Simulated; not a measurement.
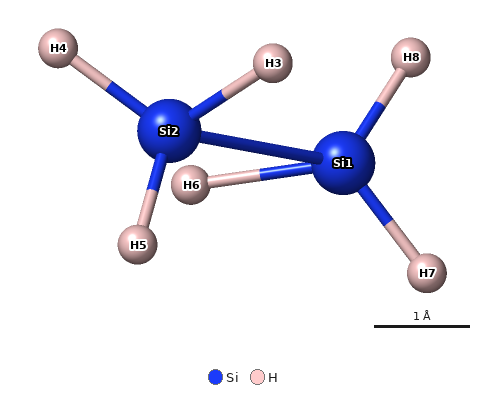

Fig. 1: The structure as given in the input (ball-and-stick view, seen at a tilt; atoms are numbered from 1 in the order of the input). Bond lengths as drawn: H–Si 1.46 to 1.66 Å and Si–Si 2.42 Å.

**Geometry relaxation, with input and output: Si2H6**

The run: geometry relaxation of Si2H6. Method and program: RKS PBE0/cc-pVDZ.

The input holds or restrains some coordinates. It belongs to a series of runs on one base structure; here: pulled along the bonds that form and break, towards end B. Figures and captions count atoms from 1; the log counts them from 0 in places.

Input file:
```yaml
crystal:
  periodic: [false, false, false]
  atoms:
    - { symbol: Si, position_ang: [0.0, 0.0, 0.0] }
    - { symbol: Si, position_ang: [1.3097, 0.0, 2.0349] }
    - { symbol: H, position_ang: [-0.0051, -0.4067, 2.5222] }
    - { symbol: H, position_ang: [2.3193, -0.9353, 2.5222] }
    - { symbol: H, position_ang: [1.6149, 1.342, 2.5222] }
    - { symbol: H, position_ang: [1.6588, 0.0, 0.0648] }
    - { symbol: H, position_ang: [-0.6877, 1.1914, -0.4862] }
    - { symbol: H, position_ang: [-0.6877, -1.1914, -0.4862] }
basis:
  gaussian: { orbitals: cc-pVDZ }
hamiltonian:
  xc: pbe0
relax:
  f_tol: 0.15
  max_steps: 25
  restrain:
    - { distance: [1, 5], at: 1.46, k: 30.0 }
    - { distance: [0, 1], at: 3.42, k: 30.0 }
    - { distance: [0, 5], at: 2.66, k: 30.0 }
```

Run on 1 thread of Arm Neoverse V1, 24 GiB of memory available, shared host.

Command:
```bash
dft run input.yaml --threads 1 --pin off --max-ram 2048MiB --backend cpu --events-out ev --progress --plain --runs-dir out
```

The program's output:
```
The last accepted step is kept in [file] (removed where the run ends without a failure and the disk answers)
Engine: dft, aarch64-unknown-linux-gnu
Functional definition: PBE0
  parameter a = 0.25
  parameter kappa = 0.804
  parameter beta = 0.06672455060314922
  exchange = (1 - a)*pbe_x(kappa = kappa, mu = beta*pi^2/3) + a*exact_x
  correlation = pbe_c(beta = beta)
734 factors; integrals over basis functions are off by at most 6.6e-4 eV
mean field evaluation 1: about -15842.1427 eV, gradient 9.2e0 eV
mean field evaluation 2: about -15842.4174 eV, gradient 4.8e0 eV
mean field evaluation 4: about -15842.5148 eV, gradient 3.7e-1 eV
mean field evaluation 8: about -15842.5159 eV, gradient 3.2e-3 eV
mean field -15842.51586127 eV, -582.2017194588 hartree, gradient 3.0e-5 eV, S^2 0.000000; 0 other end points of the search recorded, 0 dependent functions left out
the calculation of the forces begins
reference -15842.51588809 eV, -582.2017204444 hartree; 17, 17 occupied and 49, 49 virtual orbitals, 734 factors
relax step   1: F+E_penalty+E_count = -15842.51586127 eV  Δ(F+E_penalty+E_count) = +0.000e0 eV  max|allowed force component| = 2.786e0 eV/Å  E_restraint = 34.38652893 eV  max|allowed force component, restraints' pulls added| = 4.343e1 eV/Å  Δτ_max = 0.0000 Å  (22 SCF iters, accepted)
  distance Si 1 - H 5 = 2.0008 Å
  distance Si 0 - Si 1 = 2.4199 Å
  distance Si 0 - H 5 = 1.6601 Å
these checks for a lower state are left out or cut short: starts, cluster_reference, orbital_swaps, neighbouring_geometries, increment
734 factors; integrals over basis functions are off by at most 7.7e-4 eV
mean field evaluation 16: about -15841.2335 eV, gradient 3.4e-1 eV
mean field -15841.23530811 eV, -582.1546599982 hartree, gradient 1.3e-5 eV, S^2 0.000000; 0 other end points of the search recorded, 0 dependent functions left out
[... from here on the field's lines of each further geometry are left out, up to the last ...]
relax step   2: F+E_penalty+E_count = -15841.23530811 eV  Δ(F+E_penalty+E_count) = +1.281e0 eV  max|allowed force component| = 4.710e0 eV/Å  E_restraint = 19.93627922 eV  max|allowed force component, restraints' pulls added| = 2.973e1 eV/Å  Δτ_max = 0.1985 Å  (28 SCF iters, accepted)
relax step   3: F+E_penalty+E_count = -15839.95802884 eV  Δ(F+E_penalty+E_count) = +1.277e0 eV  max|allowed force component| = 4.332e0 eV/Å  E_restraint = 9.18197072 eV  max|allowed force component, restraints' pulls added| = 1.878e1 eV/Å  Δτ_max = 0.1948 Å  (31 SCF iters, accepted)
relax step   4: F+E_penalty+E_count = -15839.65015967 eV  Δ(F+E_penalty+E_count) = +3.079e-1 eV  max|allowed force component| = 3.592e0 eV/Å  E_restraint = 2.47984485 eV  max|allowed force component, restraints' pulls added| = 9.259e0 eV/Å  Δτ_max = 0.1948 Å  (33 SCF iters, accepted)
relax step   5: F+E_penalty+E_count = -15840.04864499 eV  Δ(F+E_penalty+E_count) = -3.985e-1 eV  max|allowed force component| = 2.212e0 eV/Å  E_restraint = 0.16136321 eV  max|allowed force component, restraints' pulls added| = 1.531e0 eV/Å  Δτ_max = 0.1946 Å  (35 SCF iters, accepted)
relax step   6: F+E_penalty+E_count = -15841.13115240 eV  Δ(F+E_penalty+E_count) = -1.083e0 eV  max|allowed force component| = 3.307e0 eV/Å  E_restraint = 0.03033932 eV  max|allowed force component, restraints' pulls added| = 3.344e0 eV/Å  Δτ_max = 0.1955 Å  (34 SCF iters, accepted)
relax step   7: F+E_penalty+E_count = -15842.24140182 eV  Δ(F+E_penalty+E_count) = -1.110e0 eV  max|allowed force component| = 1.992e0 eV/Å  E_restraint = 0.03437950 eV  max|allowed force component, restraints' pulls added| = 1.878e0 eV/Å  Δτ_max = 0.1949 Å  (26 SCF iters, accepted)
relax step   8: F+E_penalty+E_count = -15842.90746782 eV  Δ(F+E_penalty+E_count) = -6.661e-1 eV  max|allowed force component| = 1.081e0 eV/Å  E_restraint = 0.02792415 eV  max|allowed force component, restraints' pulls added| = 1.081e0 eV/Å  Δτ_max = 0.1994 Å  (21 SCF iters, accepted)
relax step   9: F+E_penalty+E_count = -15843.10689482 eV  Δ(F+E_penalty+E_count) = -1.994e-1 eV  max|allowed force component| = 4.809e-1 eV/Å  E_restraint = 0.01601603 eV  max|allowed force component, restraints' pulls added| = 6.684e-1 eV/Å  Δτ_max = 0.1948 Å  (21 SCF iters, accepted)
relax step  10: F+E_penalty+E_count = -15843.11811705 eV  Δ(F+E_penalty+E_count) = -1.122e-2 eV  max|allowed force component| = 5.983e-1 eV/Å  E_restraint = 0.00858695 eV  max|allowed force component, restraints' pulls added| = 2.377e-1 eV/Å  Δτ_max = 0.0522 Å  (21 SCF iters, accepted)
relax step  11: F+E_penalty+E_count = -15843.13137666 eV  Δ(F+E_penalty+E_count) = -1.326e-2 eV  max|allowed force component| = 6.646e-1 eV/Å  E_restraint = 0.00678504 eV  max|allowed force component, restraints' pulls added| = 5.002e-2 eV/Å  Δτ_max = 0.1364 Å  (21 SCF iters, accepted)
relax step  12: F+E_penalty+E_count = -15843.12794179 eV  Δ(F+E_penalty+E_count) = +3.435e-3 eV  max|allowed force component| = 7.082e-1 eV/Å  E_restraint = 0.00875699 eV  max|allowed force component, restraints' pulls added| = 7.117e-1 eV/Å  Δτ_max = 0.1952 Å  (23 SCF iters, rejected (line search))
relax step  13: F+E_penalty+E_count = -15843.13901891 eV  Δ(F+E_penalty+E_count) = -7.642e-3 eV  max|allowed force component| = 6.903e-1 eV/Å  E_restraint = 0.00726223 eV  max|allowed force component, restraints' pulls added| = 1.048e-1 eV/Å  Δτ_max = 0.0945 Å  (21 SCF iters, accepted)
relax step  14: F+E_penalty+E_count = -15843.14315769 eV  Δ(F+E_penalty+E_count) = -4.139e-3 eV  max|allowed force component| = 7.125e-1 eV/Å  E_restraint = 0.00713553 eV  max|allowed force component, restraints' pulls added| = 2.974e-1 eV/Å  Δτ_max = 0.0979 Å  (21 SCF iters, accepted)
relax step  15: F+E_penalty+E_count = -15843.14883962 eV  Δ(F+E_penalty+E_count) = -5.682e-3 eV  max|allowed force component| = 7.038e-1 eV/Å  E_restraint = 0.00702931 eV  max|allowed force component, restraints' pulls added| = 1.926e-1 eV/Å  Δτ_max = 0.0535 Å  (21 SCF iters, accepted)
relax step  16: F+E_penalty+E_count = -15843.15866706 eV  Δ(F+E_penalty+E_count) = -9.827e-3 eV  max|allowed force component| = 7.072e-1 eV/Å  E_restraint = 0.00719253 eV  max|allowed force component, restraints' pulls added| = 3.837e-2 eV/Å  Δτ_max = 0.1647 Å  (23 SCF iters, accepted)
relax step  17: F+E_penalty+E_count = -15843.14658234 eV  Δ(F+E_penalty+E_count) = +1.208e-2 eV  max|allowed force component| = 6.700e-1 eV/Å  E_restraint = 0.00684585 eV  max|allowed force component, restraints' pulls added| = 3.474e-1 eV/Å  Δτ_max = 0.1950 Å  (24 SCF iters, rejected (line search))
the calculation of the forces begins
reference -15843.16007534 eV, -582.2253938892 hartree; 17, 17 occupied and 49, 49 virtual orbitals, 734 factors
relax step  18: F+E_penalty+E_count = -15843.16004648 eV  Δ(F+E_penalty+E_count) = -1.379e-3 eV  max|allowed force component| = 6.863e-1 eV/Å  E_restraint = 0.00752848 eV  max|allowed force component, restraints' pulls added| = 4.332e-2 eV/Å  Δτ_max = 0.0749 Å  (21 SCF iters, accepted)
  distance Si 1 - H 5 = 1.4801 Å
  distance Si 0 - Si 1 = 3.4190 Å
  distance Si 0 - H 5 = 2.6501 Å
734 factors; integrals over basis functions are off by at most 7.2e-4 eV
mean field evaluation 128: about -15843.1600 eV, gradient 1.8e-3 eV
```

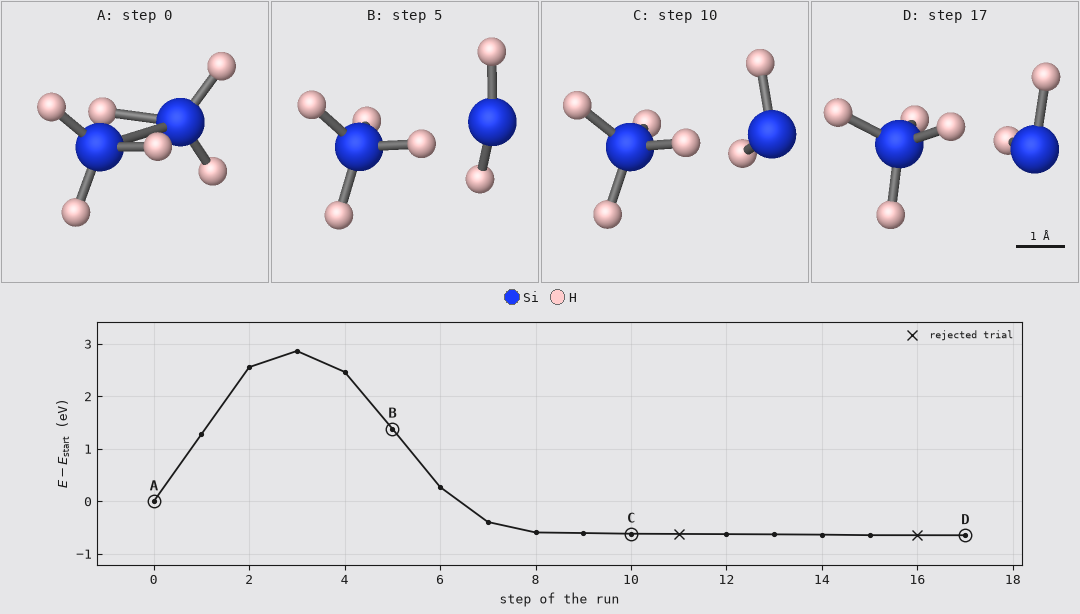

Fig. 2: Frames of the restrained relaxation (ball-and-stick view, seen at a tilt) above the curves, on which the letters mark them (the first geometry is step 0 here and step 1 in the log).

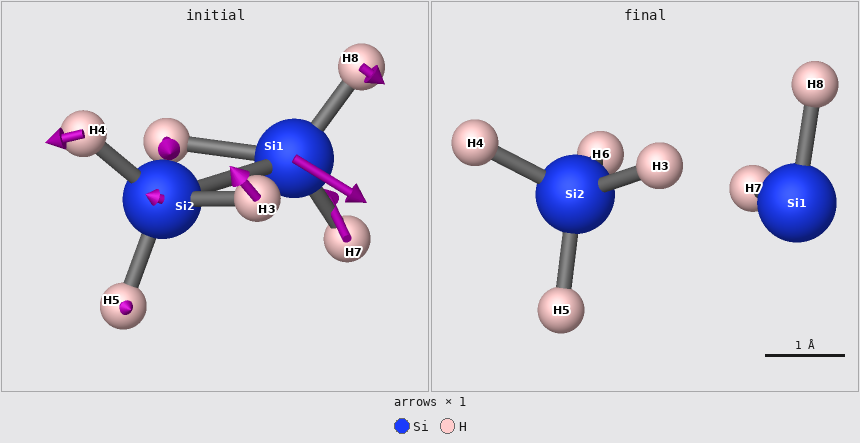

Fig. 3: Before (left) and after (right) the restrained relaxation, at one scale (ball-and-stick view, seen at a tilt). The pink arrows give the displacements, at true length. After 17 geometry steps the energy has fallen by 0.644 eV. Largest force component: 2.8 eV/Å at the start, 0.69 eV/Å at the end. The line search rejected the trial steps at points 11, 16 (counted from 0) and went back. The largest move after the best rigid fit is that of Si1, 1.10 Å. Largest moves by element: Si 1.10 Å, H 1.06 Å. Among the contacts that change: Si1–Si2 2.420 → 3.419 Å, Si1–H6 1.660 → 2.650 Å, Si2–H6 2.001 → 1.480 Å, Si1–H7 1.459 → 1.541 Å. New bonds form: Si2–H6 (2.00 → 1.48 Å). Bonds break: Si1–H6 (1.66 → 2.65 Å), Si1–Si2 (2.42 → 3.42 Å). Among the angles that change: H7–Si1–H8 109.5° → 91.8°. (Atoms are counted from 1 in the order of the input.)

```
mean field -15843.16004648 eV, -582.2253928286 hartree, gradient 2.7e-5 eV, S^2 0.000000; 1 other end points of the search recorded, 0 dependent functions left out
the calculation of the forces begins
reference -15843.16007534 eV, -582.2253938892 hartree; 17, 17 occupied and 49, 49 virtual orbitals, 734 factors
Total energy: -15843.16007534 eV, -582.2253938892 hartree
Atom 0 at    -0.978711     0.454477    -0.125831 Å, force     0.289083    -0.095707     0.066574 eV/Å
Atom 1 at     1.509566    -0.061898     2.161464 Å, force     0.001628    -0.002221     0.618736 eV/Å
Atom 2 at     0.382525    -0.897240     2.678352 Å, force     0.008438     0.004816    -0.011212 eV/Å
Atom 3 at     2.819256    -0.674924     2.556957 Å, force    -0.013634     0.000924    -0.012193 eV/Å
Atom 4 at     1.418210     1.333991     2.686466 Å, force    -0.005634    -0.009083    -0.012520 eV/Å
Atom 5 at     1.496409    -0.040161     0.681622 Å, force    -0.273289     0.058929    -0.686279 eV/Å
Atom 6 at    -0.179675     0.905057    -1.363767 Å, force    -0.007018    -0.000585     0.015906 eV/Å
Atom 7 at    -0.945380    -1.019302    -0.581364 Å, force     0.000426     0.042928     0.020988 eV/Å
Dipole moment:     0.107231    -0.039228     0.070052 e Å
```

Trajectory as extended XYZ (Å, eV, eV/Å), 13 of the 18 frames kept, from step=1 to step=18:
```
8
Properties=species:S:1:pos:R:3:forces:R:3 step=1 energy=-15842.51586
Si    0.0000    0.0000    0.0000    2.7862   0.2631   0.3460
Si    1.3097    0.0000    2.0349   -2.7397   0.1601   0.7356
H    -0.0051   -0.4067    2.5222   -0.1949  -0.4282   2.0359
H     2.3193   -0.9353    2.5222    0.6151  -0.5866  -0.5869
H     1.6149    1.3420    2.5222    0.1667   0.6764  -0.0657
H     1.6588    0.0000    0.0648   -1.1142  -0.0821  -2.3785
H    -0.6877    1.1914   -0.4862    0.2747   0.7494  -0.1122
H    -0.6877   -1.1914   -0.4862    0.2060  -0.7521   0.0258
8
Properties=species:S:1:pos:R:3:forces:R:3 step=2 energy=-15841.23531
Si   -0.1659    0.0015   -0.1090    4.7099   0.1600   2.5843
Si    1.3711    0.0008    2.0613   -4.0465   0.1835  -0.6785
H     0.0013   -0.4075    2.5336    0.6228  -0.1814   1.3074
H     2.3290   -0.9434    2.5210    1.2381  -1.0482  -0.1974
H     1.6176    1.3489    2.5230    0.3180   0.8880   0.0055
H     1.7618   -0.0005    0.1513   -1.8969  -0.0572  -1.4110
H    -0.6962    1.2093   -0.4942   -0.4438   2.3630  -0.8893
H    -0.6965   -1.2090   -0.4931   -0.5016  -2.3078  -0.7209
8
Properties=species:S:1:pos:R:3:forces:R:3 step=4 energy=-15839.65016
Si   -0.4848    0.0027   -0.3327    1.5045   0.0126   2.0712
Si    1.5074    0.0066    2.0556   -3.5917   0.2292  -1.3459
H     0.0418   -0.4035    2.5339    1.5141   0.1792  -0.3169
H     2.3744   -0.9798    2.5314    1.6257  -1.3142   0.6790
H     1.6297    1.3717    2.5246    0.4777   0.7973   0.1842
H     1.8848   -0.0007    0.4368   -1.2051   0.0244   0.4397
H    -0.7146    1.3084   -0.5304   -0.1266   3.2967  -0.9116
H    -0.7164   -1.3054   -0.5252   -0.1986  -3.2252  -0.7997
8
Properties=species:S:1:pos:R:3:forces:R:3 step=5 energy=-15840.04865
Si   -0.6474    0.0022   -0.4397   -0.0341   0.0112   1.2659
Si    1.5497    0.0069    2.0646   -2.2120   0.0136   0.1542
H     0.1058   -0.3957    2.4991    0.9423   0.1032  -0.4575
H     2.4299   -1.0167    2.5659    0.9189  -0.5263   0.5255
H     1.6541    1.3960    2.5341    0.4615   0.3686   0.2034
H     1.8342    0.0033    0.5835   -0.5843   0.0277  -0.5778
H    -0.6986    1.4082   -0.5610    0.2867   1.2172  -0.5784
H    -0.7055   -1.4042   -0.5527    0.2210  -1.2153  -0.5354
8
Properties=species:S:1:pos:R:3:forces:R:3 step=7 energy=-15842.24140
Si   -0.9478    0.0089   -0.2104   -1.3893   0.0674   1.9921
Si    1.5362    0.0003    2.1121   -0.4110   0.0122   0.2408
H     0.1513   -0.4290    2.4779    0.0435  -0.0333   0.1422
H     2.5281   -0.9897    2.6199    0.1448   0.0466   0.0275
H     1.7603    1.4035    2.5744    0.1185  -0.0539   0.0592
H     1.6105    0.0031    0.6225   -0.0932   0.0088  -0.4999
H    -0.5445    1.4125   -0.7624    0.7912  -0.9455  -0.9930
H    -0.5719   -1.4096   -0.7402    0.7954   0.8979  -0.9688
8
Properties=species:S:1:pos:R:3:forces:R:3 step=8 energy=-15842.90747
Si   -1.0787    0.0138   -0.0600    0.2680   0.0100  -0.2494
Si    1.5452   -0.0006    2.1210   -0.4610   0.0110   0.1711
H     0.1631   -0.4329    2.5085    0.0626  -0.0148   0.2187
H     2.5493   -0.9839    2.6160    0.1132   0.0162  -0.0131
H     1.7801    1.3989    2.5823    0.1008  -0.0200   0.0745
H     1.5218    0.0047    0.6324    0.0417   0.0098  -0.4558
H    -0.4656    1.2710   -0.8663   -0.0648  -1.0806   0.1290
H    -0.4930   -1.2711   -0.8400   -0.0604   1.0683   0.1251
8
Properties=species:S:1:pos:R:3:forces:R:3 step=9 energy=-15843.10690
Si   -1.1036    0.0185   -0.0357    0.3574   0.0387  -0.3090
Si    1.5196   -0.0016    2.1327   -0.2704  -0.0210   0.4040
H     0.1715   -0.4440    2.6257    0.1472   0.0219   0.1072
H     2.5721   -0.9620    2.5795    0.0450  -0.0196  -0.0475
H     1.8128    1.3857    2.6001    0.0130   0.0102   0.0213
H     1.4616    0.0080    0.6462   -0.1079   0.0042  -0.4809
H    -0.4392    1.0941   -0.9434   -0.0919  -0.0953   0.1561
H    -0.4726   -1.0987   -0.9111   -0.0924   0.0609   0.1488
8
Properties=species:S:1:pos:R:3:forces:R:3 step=11 energy=-15843.13138
Si   -1.0958    0.1181   -0.0916    0.2583   0.0252   0.0352
Si    1.4913   -0.0105    2.1456    0.0830  -0.0060   0.6087
H     0.2185   -0.5477    2.7159    0.0196  -0.0065   0.0120
H     2.6328   -0.9061    2.5108    0.0061  -0.0161   0.0011
H     1.7452    1.3777    2.6375   -0.0346   0.0023   0.0130
H     1.4420    0.0273    0.6680   -0.3143   0.0186  -0.6646
H    -0.3427    1.0597   -1.0499   -0.0067   0.0109  -0.0176
H    -0.5691   -1.1186   -0.8425   -0.0114  -0.0284   0.0121
8
Properties=species:S:1:pos:R:3:forces:R:3 step=12 energy=-15843.12794 accepted=F
Si   -1.0763    0.2667   -0.1182    0.6005  -0.2276  -0.2962
Si    1.4784   -0.0263    2.1584    0.2478  -0.0623   0.7047
H     0.2711   -0.6977    2.7463    0.0956   0.0580  -0.1027
H     2.7151   -0.8327    2.4629   -0.1533   0.0837   0.0299
H     1.6282    1.3700    2.6838   -0.0506  -0.0961   0.0059
H     1.4427    0.0448    0.6827   -0.4281   0.0319  -0.7082
H    -0.2288    1.0133   -1.2014   -0.2040  -0.1942   0.2110
H    -0.7082   -1.1382   -0.7206   -0.1078   0.4065   0.1556
8
Properties=species:S:1:pos:R:3:forces:R:3 step=14 energy=-15843.14316
Si   -1.0604    0.2689   -0.1117    0.4201  -0.1004  -0.1128
Si    1.4911   -0.0294    2.1572    0.1345  -0.0456   0.7125
H     0.2769   -0.6949    2.7294    0.0556   0.0215  -0.0681
H     2.7155   -0.8332    2.4962   -0.0795   0.0605   0.0024
H     1.6210    1.3670    2.6825   -0.0228  -0.0588  -0.0108
H     1.4564    0.0264    0.6809   -0.3661   0.0397  -0.7108
H    -0.2689    1.0132   -1.2204   -0.0883  -0.1050   0.1099
H    -0.7094   -1.1179   -0.7201   -0.0535   0.1880   0.0777
8
Properties=species:S:1:pos:R:3:forces:R:3 step=15 energy=-15843.14884
Si   -1.0473    0.3067   -0.1120    0.3848  -0.1069  -0.0607
Si    1.4968   -0.0351    2.1554    0.0767  -0.0429   0.7038
H     0.2941   -0.7321    2.7121    0.0427   0.0147  -0.0531
H     2.7346   -0.8083    2.5107   -0.0558   0.0510  -0.0101
H     1.5820    1.3619    2.6856   -0.0099  -0.0447  -0.0166
H     1.4646    0.0150    0.6784   -0.3336   0.0477  -0.7034
H    -0.2551    0.9955   -1.2509   -0.0637  -0.0763   0.0818
H    -0.7475   -1.1037   -0.6854   -0.0412   0.1573   0.0583
8
Properties=species:S:1:pos:R:3:forces:R:3 step=17 energy=-15843.14658 accepted=F
Si   -0.9425    0.5202   -0.1438    0.2532  -0.2788   0.0442
Si    1.5145   -0.0763    2.1624    0.0004   0.0263   0.6700
H     0.4245   -0.9774    2.6628    0.0775   0.0685  -0.0147
H     2.8595   -0.6085    2.5812   -0.1233   0.0320  -0.0395
H     1.3344    1.3225    2.6761    0.0159  -0.1311  -0.0534
H     1.5138   -0.0801    0.6811   -0.2440   0.0752  -0.6669
H    -0.1399    0.8947   -1.4132   -0.0696  -0.1396   0.0787
H    -1.0421   -0.9951   -0.5126    0.0899   0.3474  -0.0184
8
Properties=species:S:1:pos:R:3:forces:R:3 step=18 energy=-15843.16005
Si   -0.9787    0.4545   -0.1258    0.2891  -0.0957   0.0666
Si    1.5096   -0.0619    2.1615    0.0016  -0.0022   0.6187
H     0.3825   -0.8972    2.6784    0.0084   0.0048  -0.0112
H     2.8193   -0.6749    2.5570   -0.0136   0.0009  -0.0122
H     1.4182    1.3340    2.6865   -0.0056  -0.0091  -0.0125
H     1.4964   -0.0402    0.6816   -0.2733   0.0589  -0.6863
H    -0.1797    0.9051   -1.3638   -0.0070  -0.0006   0.0159
H    -0.9454   -1.0193   -0.5814    0.0004   0.0429   0.0210
```

Summary:

- outcome: converged under the restraints of the input
- total energy: −15843.1601 eV
- mean-field energy: −15843.1601 eV
- largest force (length of the vector) at the end, held atoms and coordinates included: 0.741 eV/Å
- wall time: 36 s
- peak memory: 0.12 GiB
